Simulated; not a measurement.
# Amorphous 71Al₂O₃–29TiO₂ (mol %): distribution of bond angles

Amorphous 71Al₂O₃–29TiO₂ (mol %) at 3.33 g/cm³. 137 atoms were held at 4000 K as a melt, then quenched to 300 K at 1000 K/ps, with the pair potential of Pedone and co-workers (2006). After that the atoms were relaxed with PBE in the fixed cell. At this density PBE finds a pressure of 4.6 GPa: the cell would rather grow.

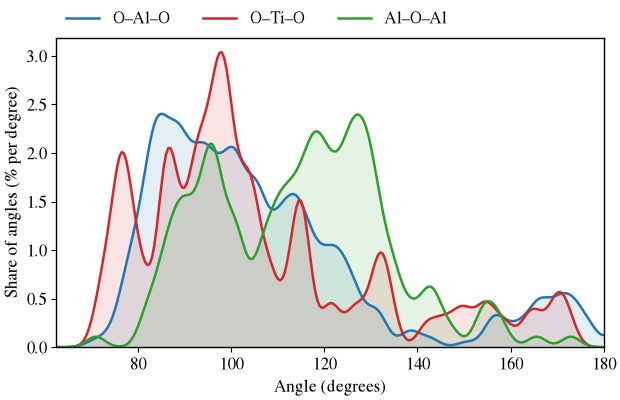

The O–Al–O angles average 107.1° with a standard deviation of 24.7°; 22 of the 44 Al atoms have four neighbours, 14 five and 8 six, counted to 2.5 Å. The O–Ti–O angles average 105.8° with a standard deviation of 25.3°; 5 of the 9 Ti atoms have five neighbours, 2 four and 2 six, counted to 2.7 Å. The Al–O–Al angles average 114.5° with a standard deviation of 18.9°. The curves are smoothed by 2°.

Unless a measurement is named, the values are calculated.

The run (relaxation of atoms, PBE, Ti9Al44O84, 137 atoms, k-mesh 1×1×1, cutoff 420 eV) took 2.6 min on 4 threads of Arm Neoverse V2, shared host.
